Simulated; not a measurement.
## TiO2 monolayer (1T): optical mode 3 Eg to Bg single part against strain, fitted and tested on a withheld row

System: TiO2 monolayer (1T), 1 Ti and 2 O in the cell. From the study “TiO2 monolayer (1T) under uniaxial strain along a, the zigzag direction, with the width clamped”.

Method: DFT PBE, scalar-relativistic, plane waves, PAW; PAW set soft_1. Settings shared by all rows: cutoff 420 eV, 9×9×1 k-mesh. The width is clamped, so the contraction across the strain that a free sheet shows is left out. These are harmonic frequencies at zero temperature: anharmonic shifts, linewidths and thermal expansion are left out. The starting cell was built on a prototype and not taken from a measurement. Only the zone centre was solved, so an instability at another wavevector cannot show here. In a sheet the LO-TO splitting vanishes at the zone centre, so no such term is missing here.

Optical modes are counted from below at rest and tracked from member to member by their patterns, and modes that stay within 0.3 cm⁻¹ of each other stand once; imaginary frequencies occur in the series; the cell is clamped and the atoms are relaxed.

Results; the value marked ? is withheld:

```tsv
strain (%)	optical mode 3 Eg to Bg single part (cm⁻¹)
-3	498.16
-2	492.63
-1	486.71
0	480.44
1	473.90
2	?
3	460.13
4	452.99
5	445.74
```

**Question.** Fit the rows given and predict the optical mode 3 Eg to Bg single part at strain = 2 %.

**Law.** A mode that keeps its pattern shifts smoothly with strain, linearly at first; a cubic holds the slope and its change. In symbols, ω = c0 + c1 x + c2 x² + c3 x³, x in %, with optical mode 3 Eg to Bg single part in cm⁻¹.

**Fit.** Least squares on 8 rows gives c0 = 480.448, c1 = -6.4083, c2 = -0.14478 and c3 = 0.0076411.

```tsv
strain (%)	computed	fit	computed − fit
-3	498.16	498.164	-0.004
-2	492.63	492.624	0.006
-1	486.71	486.704	0.006
0	480.44	480.448	-0.008
1	473.90	473.903	-0.003
3	460.13	460.126	0.004
4	452.99	452.987	0.003
5	445.74	445.742	-0.002
```

At zero strain the mode shifts by -6.41 cm⁻¹, or -1.33 %, for each percent of strain.

**Prediction.** At strain = 2 % the law predicts 467.113 cm⁻¹. The computed value is 467.10 cm⁻¹, 0.013 below the prediction (under 0.1 % of it). The row lies between fitted rows, so this is an interpolation. The miss is 2.8 times the rms residual of the fit, 0.005.

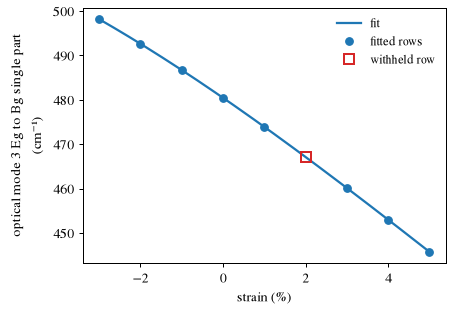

The rows, the fitted law and the withheld row.

Wall times in the study that this comes from, which may hold more runs than are used here (PBE, TiO2, 3 atoms, k-mesh 9×9×1, cutoff 420 eV), all on 4 threads of Arm Neoverse V1, shared host:

| run | runs | wall time |
| --- | --- | --- |
| cell relaxation | 3 | 2.6 to 9.1 s each |
| DFPT phonons | 9 | 17 to 28 s each |
| relaxation of atoms | 8 | 7.1 to 7.8 s each |

[Logs are printed without paths, hosts, clocks, repeated set-up lines and the standing remarks that a program may print on its own settings, such as how far it seeks lower states.]

[Hosts, paths, dates, database ids (printed as entryN), source tags and the programs' standing remarks are cut or masked in the printed files.]
